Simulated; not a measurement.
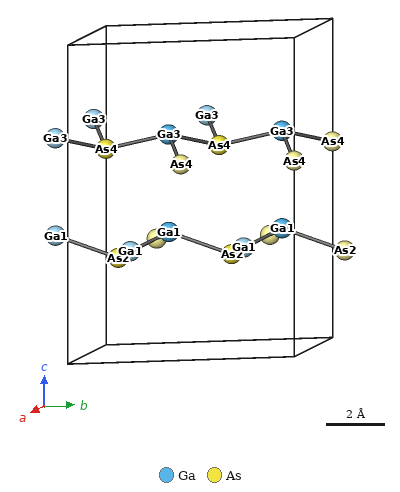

Figure 1. The structure as given in the input (ball-and-stick view of the 1 × 2 repeat of the cell, with the vacuum cut short, seen slightly off an axis; neighbours outside the cell are drawn fainter; atoms are numbered from 1 in the order of the input). An atom can appear more than once, as a periodic image. Near neighbours in the periodic cell (some may lie outside the picture): Ga has 3 As at 2.41 Å; As has 3 Ga at 2.41 Å.

GaAs: single-point calculation

System: GaAs (slab, 4 atoms in the cell).
Method: DFT, PBE, dispersion d3bj, plane waves, PAW, PAW set soft_1, no spin polarisation.

Figures and captions count atoms from 1; the log counts them from 0 in places.

### Output
```
Engine: dft, x86_64-unknown-linux-gnu
Pseudopotentials: kind: paw
Pseudopotential: Ga, paw, valence charge 13, recommended cutoff 420 eV (normal), [file]
Pseudopotential: As, paw, valence charge 15, recommended cutoff 420 eV (normal), [file]
Functional definition: PBE
  parameter kappa = 0.804
  parameter beta = 0.06672455060314922
  exchange = pbe_x(kappa = kappa, mu = beta*pi^2/3)
  correlation = pbe_c(beta = beta)
Crystal: 4 atoms, lattice volume = 261.905 Å³
Basis set: ecut = 420 eV, 5151 PW (Γ), exchange–correlation on 54×54×250 points (8 copies of the dense FFT grid, shifted against one another)
Bands: 34, of which v1, the nominal top of the filled ones, is band 28 counted from 1 (27 counted from 0)
Symmetry: 1 space group operations
Space group: P1 (ITA 1), of the structure as read, at distance tolerance 6.4e-5 Å
k-points: 41 of 81 (time reversal used)
Non-local potential: Ga, projectors of the file, l = 0: 2, l = 1: 2, l = 2: 3, l = 3: 1
Non-local potential: As, projectors of the file, l = 0: 2, l = 1: 2, l = 2: 3, l = 3: 1
PAW form: soft (Blöchl's): semilocal exchange-correlation on the pseudo side does not see the compensation charge
PAW one-centre angular grid: Ga, 590 points (default); XC on 64 Gauss nodes
PAW one-centre angular grid: As, 590 points (default); XC on 64 Gauss nodes
Initial density: superposition of atomic densities (neutral atoms: chi_scale 0, normalization atom)
Initial wavefunctions: pseudopotential atomic-orbital guess
Functional: x = pbe(κ = 0.804, μ = 0.2195149727645171), c = pbe(β = 0.06672455060314922)
iter 1 solved again at ethr=4.04e-3 eV; its pass at ethr=1.00e-1 eV (dr2=2.26e0 eV) is discarded
SCF iter   1: F=—  HF=-17279.416812 eV  |F-HF|=—  |Δ(HF+E_count)|=         —  Δρ=2.27e-2  dr2=2.33e0  ethr=4.04e-3  p=-0.000 e·Å  D=-1.38e-6 V/Å  ΔV_dip=0.00 eV  dr2_dipole=3.17e-1  V_vac-E_F(+/−)=5.80/5.80 eV  ⟨swp⟩=8.3  Hψ=7477  notcnv=0
efield: sawtooth ramp at fractional position 0.8366 (placed from the atoms, in the widest stretch of the axis that holds none; the zero of the levels goes with the place), width 0.0400; the density the first Hamiltonian is built on has a dipole p = -0.000 e·Å; the dipole correction subtracts the counter field D = -1.38e-6 V/Å, which shifts the + side's vacuum level by +0.00 eV against the − side's; the planar-averaged density in the ramp window peaks in size at 3.7e-6 e/Å³
preconditioner: auto → Resta (q_TF=auto, 2.110 Å⁻¹)  ε∞=2.0  [insulator: Δε(μ)=0.956 eV  Ē_g=13.641 eV  σ=0.200 eV  W_gap=1.00  n_scr=54 (ndim 8)  ℏωp=13.8 eV  f_vac=0.574  D(μ)=0.00/eV (n_scr^D=0)  ε∞_Penn≈2.0  vacuum switching on, ρ_ref=1.3e-2 e/Å³]
SCF iter   2: F=—  HF=-17279.212640 eV  |F-HF|=—  |Δ(HF+E_count)|=   2.04e-1  Δρ=1.34e-2  dr2=3.65e0  ethr=4.04e-3  p=0.258 e·Å  D=1.78e-1 V/Å  ΔV_dip=-3.32 eV  dr2_dipole=1.79e0  V_vac-E_F(+/−)=3.27/6.59 eV  ⟨swp⟩=7.4  Hψ=3750  notcnv=0  defer=35
preconditioner: auto → LDOS  [metal: Δε(μ)=0.034 eV  Ē_g=13.831 eV  σ=0.200 eV  W_gap=0.10  n_scr=54 (ndim 8)  ℏωp=13.8 eV  f_vac=0.579  D(μ)=1.14/eV (n_scr^D=4)  β→1.0]
iter 3 solved again at ethr=2.00e-4 eV; its pass at ethr=4.04e-3 eV (dr2=1.12e-1 eV) is discarded
SCF iter   3: F=—  HF=-17278.911402 eV  |F-HF|=—  |Δ(HF+E_count)|=   3.01e-1  Δρ=5.74e-3  dr2=1.14e-1  ethr=2.00e-4  p=0.068 e·Å  D=4.71e-2 V/Å  ΔV_dip=-0.88 eV  dr2_dipole=2.89e-2  V_vac-E_F(+/−)=4.35/5.23 eV  ⟨swp⟩=2.6  Hψ=6102  notcnv=0  defer=18
SCF iter   4: F=—  HF=-17278.914280 eV  |F-HF|=—  |Δ(HF+E_count)|=   2.88e-3  Δρ=2.06e-3  dr2=1.90e-2  ethr=2.00e-4  p=0.103 e·Å  D=7.10e-2 V/Å  ΔV_dip=-1.33 eV  dr2_dipole=1.07e-3  V_vac-E_F(+/−)=3.89/5.21 eV  ⟨swp⟩=6.3  Hψ=3505  notcnv=0  defer=11
SCF iter   5: F=—  HF=-17278.903438 eV  |F-HF|=—  |Δ(HF+E_count)|=   1.08e-2  Δρ=7.89e-4  dr2=9.78e-4  ethr=3.39e-5  p=0.103 e·Å  D=7.09e-2 V/Å  ΔV_dip=-1.32 eV  dr2_dipole=5.12e-5  V_vac-E_F(+/−)=3.86/5.18 eV  ⟨swp⟩=4.1  Hψ=3766  notcnv=0  defer=3
SCF iter   6: F=—  HF=-17278.903701 eV  |F-HF|=—  |Δ(HF+E_count)|=   2.63e-4  Δρ=2.50e-4  dr2=9.71e-5  ethr=1.75e-6  p=0.104 e·Å  D=7.16e-2 V/Å  ΔV_dip=-1.34 eV  dr2_dipole=7.23e-8  V_vac-E_F(+/−)=3.83/5.17 eV  ⟨swp⟩=4.0  Hψ=4140  notcnv=0  defer=1
SCF iter   7: F=—  HF=-17278.903723 eV  |F-HF|=—  |Δ(HF+E_count)|=   2.18e-5  Δρ=7.69e-5  dr2=5.06e-5  ethr=1.73e-7  p=0.103 e·Å  D=7.15e-2 V/Å  ΔV_dip=-1.34 eV  dr2_dipole=8.19e-7  V_vac-E_F(+/−)=3.84/5.17 eV  ⟨swp⟩=4.0  Hψ=3125  notcnv=0
SCF iter   8: F=—  HF=-17278.903719 eV  |F-HF|=—  |Δ(HF+E_count)|=   3.37e-6  Δρ=2.70e-5  dr2=1.04e-5  ethr=9.04e-8  p=0.104 e·Å  D=7.16e-2 V/Å  ΔV_dip=-1.34 eV  dr2_dipole=5.51e-8  V_vac-E_F(+/−)=3.83/5.17 eV  ⟨swp⟩=4.1  Hψ=2822  notcnv=0  defer=3
SCF iter   9: F=—  HF=-17278.903718 eV  |F-HF|=—  |Δ(HF+E_count)|=   1.25e-6  Δρ=1.02e-5  dr2=5.55e-7  ethr=1.85e-8  p=0.104 e·Å  D=7.16e-2 V/Å  ΔV_dip=-1.34 eV  dr2_dipole=3.88e-10  V_vac-E_F(+/−)=3.83/5.17 eV  ⟨swp⟩=4.0  Hψ=2800  notcnv=0
SCF iter  10: F=-17278.903718 eV  HF=-17278.903718 eV  |F-HF|=7.40e-8  |Δ(HF+E_count)|=   1.37e-7  Δρ=4.16e-6  dr2=4.26e-8  ethr=9.91e-10  p=0.104 e·Å  D=7.16e-2 V/Å  ΔV_dip=-1.34 eV  dr2_dipole=6.07e-10  V_vac-E_F(+/−)=3.83/5.17 eV  ⟨swp⟩=4.0  Hψ=4048  notcnv=0
SCF 1 converged in 10 iterations: F = -17278.903718 eV  dr2 = 4.26e-8
  Residual-converged pass: ⟨swp⟩=3.0  Hψ=3357  notcnv=0  max |occ|·‖R‖ = 5.9e-6 eV (tolerance 6.7e-6 eV)  dr2=4.30e-8  dr2_onsite=8.83e-8  max |Δocc| = 5.7e-8
  greatest PAW one-centre occupation: 0.999 electrons in one spin orbital (limit 2), on the As atom at site 3 (counted from 0), in its partial waves of l = 2
```

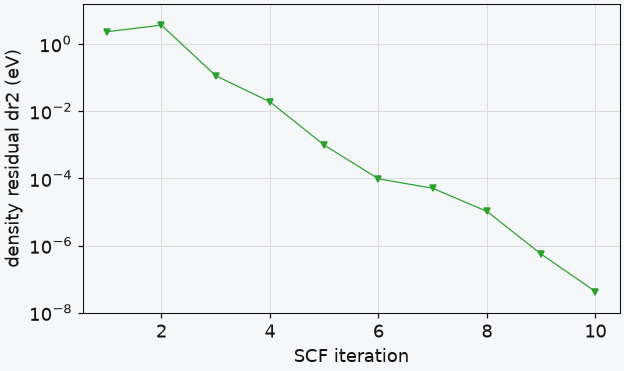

Figure 2. Convergence of the self-consistent field: density residual dr2 against the SCF iteration. The residual falls almost steadily, with no more than small rises.

```
SCF converged after 10 iterations
Free energy (F): -17278.903718 eV
Harris-Foulkes:  -17278.903718 eV  (|F-HF|=7.40e-8)
Internal energy: -17278.902368 eV  (E = F + TS)
E sigma→0 (E₀):  -17278.903043 eV
Entropy (-TS):   -0.001351 eV (-0.338 meV/atom)
Fermi energy:    -0.153019 eV
Dipole field:    D = 0.071620 V/Å  (p = 0.103662 e·Å, saw-weighted, corrected)
Work function:   Φ+ = 3.8336 eV   Φ− = 5.1711 eV
Levels:          The Fermi level and band energies are counted from a zero that moves with the ramp; work functions are not
--- Per-component energies (eV) ---
  E_band       = -1095.238124
  E_kinetic    = 415.009087
  E_local      = -34006.828528  (includes V_loc(G=0)·N_el)
  E_nonlocal   = -976.036173
  E_hartree    = 17378.864918
  E_xc         = -265.628175
  E_vxc        = -256.598337  (∫ρ·V_xc dr)
  E_paw        = -8004.325894  (= ΣΔE_a)
  E_vpaw       = -1028.602166  (= ΣTr[D̂ρ^β])
  E_aug_tail   = -0.000427  (compensation charges beyond the density's cutoff)
  E_efield     = 0.003712  (sawtooth field / dipole correction)
  E_vefield    = 0.099409  (∫n·V_field dr)
  E_ewald      = 8180.840000
  E_disp       = -0.800888  (pairwise vdW)
  E_smearing   = -0.001351  (= −TS)
  E_closure    = -0.000000  (closes the sum)
  Σ components = -17278.903718   (vs F -17278.903718, Δ=0.00e0)
--- Forces (eV/Å), atoms counted from 1 ---
  atom   1  Ga    -0.09367393    -0.01337929     0.00193823
  atom   2  As     0.17032436     0.10785228    -0.00029310
  atom   3  Ga     0.09624017     0.05503841    -0.00072566
  atom   4  As    -0.17288798    -0.14951170    -0.00100093
  max |Σ_I F_I| component: 8.15e-5 eV/Å
--- Band table (eV; the first three rows and the last of 41) ---
  k-point 0: bands = ["-35.7423", "-35.7375", "-35.7305", "-35.7287", "-35.7218", "-35.0858", "-35.0845", "-35.0575", "-35.0555", "-35.0531", "-15.5466", "-15.4589", "-15.4584", "-15.3990", "-15.3952", "-14.9876", "-14.8980", "-14.8964", "-14.8344", "-14.8306", "-12.3784", "-11.6370", "-4.3787", "-2.6476", "-1.3005", "-1.2363", "-0.5989", "-0.5888", "0.1996", "0.7433", "2.1550", "3.7649", "3.8039", "3.9787"]
  k-point 1: bands = ["-35.7423", "-35.7375", "-35.7304", "-35.7287", "-35.7217", "-35.0857", "-35.0845", "-35.0576", "-35.0555", "-35.0530", "-15.5436", "-15.4624", "-15.4576", "-15.4004", "-15.3925", "-14.9842", "-14.9008", "-14.8967", "-14.8356", "-14.8280", "-12.2605", "-11.5220", "-4.3301", "-3.1765", "-2.0284", "-1.5743", "-1.4312", "-0.8353", "1.0803", "1.7283", "2.2923", "3.5252", "4.0962", "4.1753"]
  k-point 2: bands = ["-35.7421", "-35.7374", "-35.7303", "-35.7288", "-35.7217", "-35.0854", "-35.0845", "-35.0576", "-35.0554", "-35.0529", "-15.5378", "-15.4704", "-15.4557", "-15.4044", "-15.3843", "-14.9772", "-14.9093", "-14.8956", "-14.8399", "-14.8194", "-11.9224", "-11.1931", "-4.7767", "-4.3155", "-3.0382", "-1.9548", "-1.5602", "-1.3112", "1.4432", "2.0478", "2.2567", "3.3300", "4.2729", "4.8216"]
  k-point 40: bands = ["-35.7427", "-35.7365", "-35.7297", "-35.7287", "-35.7220", "-35.0860", "-35.0835", "-35.0576", "-35.0555", "-35.0526", "-15.5372", "-15.4752", "-15.4559", "-15.4059", "-15.3722", "-14.9734", "-14.9163", "-14.8955", "-14.8432", "-14.8064", "-11.1340", "-10.4207", "-6.5759", "-5.9740", "-3.1225", "-2.4972", "-2.3938", "-0.8266", "0.7346", "1.5510", "2.6611", "3.1888", "4.7098", "5.4755"]
```

This output came from the following input.

### Input file
```yaml
crystal:
  lattice:
    - [4.0241507803, 0.0, 0.0]
    - [-2.0120753902, 3.4850168044, 0.0]
    - [0.0, 0.0, 18.6752061101]
  atoms:
    - { symbol: Ga, position: [0.3333333333, 0.6666666667, 0.2756710232] }
    - { symbol: As, position: [0.6666666667, 0.3333333333, 0.240961196] }
    - { symbol: Ga, position: [0.6666666667, 0.7777777778, 0.4722401085] }
    - { symbol: As, position: [0.3333333333, 1.1111111111, 0.4375733834] }
basis:
  precision: f64
kpoints:
  mp_grid: { grid: [9, 9, 1] }
hamiltonian:
  xc: pbe
  pseudopotentials: { kind: paw, paw: { folder: soft_1 } }
  dispersion: d3bj
scf:
  occupations: { method: gaussian, width: 0.2 }
  eigensolver: { kind: davidson }
output:
  forces: true
  eigenvalues: true
efield:
  axis: 3
  dipole_correction: true
  ramp_width: 0.04
```

Run as:
```bash
dft run input.yaml --threads 1 --pin off --max-ram 3072MiB --backend cpu --events-out ev --progress --plain --runs-dir out
```

### Key numbers

| quantity | value |
| --- | --- |
| outcome | converged |
| electrons treated | 56 |
| free energy | −17278.9037 eV |
| Fermi energy | −0.153 eV |
| gap on the k-point mesh | 0.58 eV |
| largest force (length of the vector) | 0.229 eV/Å |
| hardware | 1 thread of Intel Xeon (Sapphire Rapids), 16 GiB of memory available, shared host |
| wall time | 40 s |
| peak memory | 0.55 GiB |

### Notes

Settings chosen away from the usual ones: scf.occupations.width set to 0.2 (from 0.05); scf.eigensolver.kind set to davidson; basis.precision set to f64; basis.ecutwfc removed. These settings are looser than, or depart from, a standard set-up, so the numbers are not reference values for this system. So coarse a mesh can miss the band edges, so the true gap of this method can be much smaller, or zero.
